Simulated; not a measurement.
# The potential across Pb(221)

A slab of Pb(221) between vacuum on both sides (PBE-D3(BJ), 18 × 6 k-points in the plane). The curve is the electrostatic potential energy of an electron, averaged over planes parallel to the surface; zero is the Fermi level.

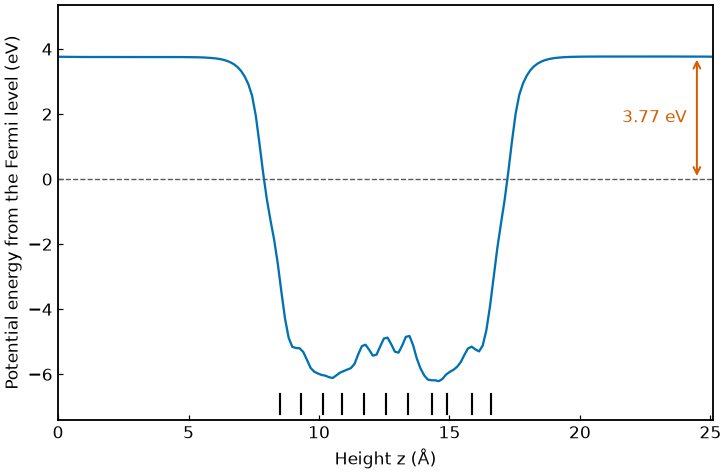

Away from the slab the potential is flat, and its height above the Fermi level is the work function: 3.77 eV on the upper face and 3.75 eV on the lower one. The ticks at the foot mark the 11 atomic layers, 8.1 Å from the first to the last. Near the lower face the layers keep the bulk's spacing, near the upper one they are relaxed. Near the atoms the curve depends on how their cores are smoothed; only its flat parts count here.

Unless a measurement is named, the values are calculated.

The run (SCF and DOS, PBE-D3(BJ), Pb, 11 atoms, k-mesh 18×6×1, cutoff 420 eV) took 1.8 min on 4 threads of Intel Xeon Platinum 8488C (Sapphire Rapids), shared host.
